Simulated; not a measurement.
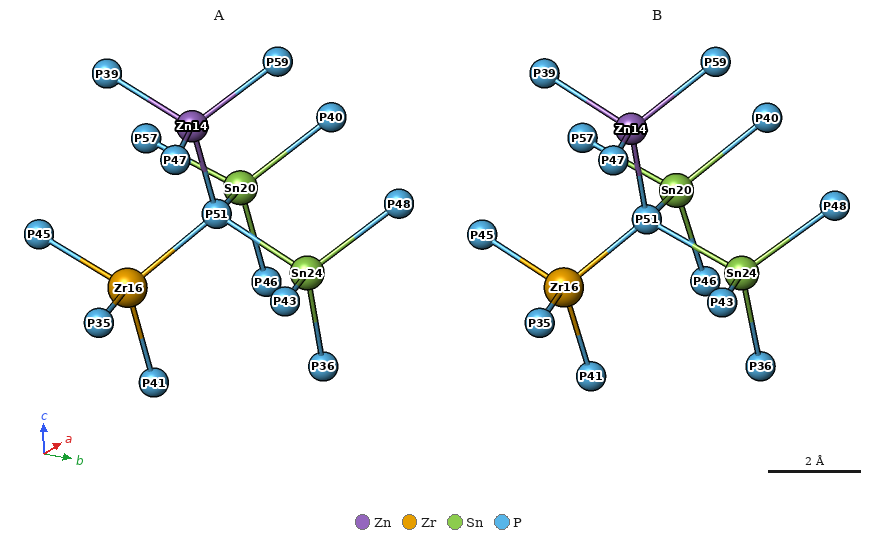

Two geometries of a defect cell of composition Zn15ZrSn16P32, drawn at one scale. One is the start of a relaxation, the other its converged end. A ball-and-stick model of the atoms within 4.2 Å of the atom that moves most (axes of the cell of the calculation (origin shifted)), seen from a free direction.

Level of theory: DFT, PBEsol, PAW, plane waves. (plane-wave cutoff 420 eV; k-point mesh 1 × 1 × 1; mesh shifted by (0.25, 0.25, 0.25); collinear spin; atoms relaxed in a fixed cell; force threshold 0.03 eV/Å; at most 80 steps)

### Which of the two is the end point?

Structure A is the relaxed one. The atoms of the start lie slightly off their symmetric places, so part of the fall in energy undoes that. After 4 geometry steps the energy has fallen by 1.006 eV per cell of the calculation. Largest force component: 1.5 eV/Å at the start, 0.011 eV/Å at the end. The largest move is that of P51, 0.21 Å along [1 1 1]. Largest moves by element: P 0.21 Å, Zn 0.09 Å, Sn 0.09 Å, Zr 0.05 Å. The lattice vectors keep their values. Near-neighbour distances that change, for instance: Zr16–P51 2.336 → 2.519 Å, Zr16–P41 2.344 → 2.489 Å, Zr16–P35 2.380 → 2.495 Å, Sn20–P57 2.583 → 2.523 Å. Bond angles that change, for instance: P51–Zn14–P59 112.3° → 105.5°, Zn14–P51–Zr16 115.4° → 110.3°, Zn14–P51–Sn24 108.3° → 112.9°. Cost: 10 s on 1 × NVIDIA GB200 with 8 threads of Arm Neoverse-V2, peak memory 2.2 GiB.
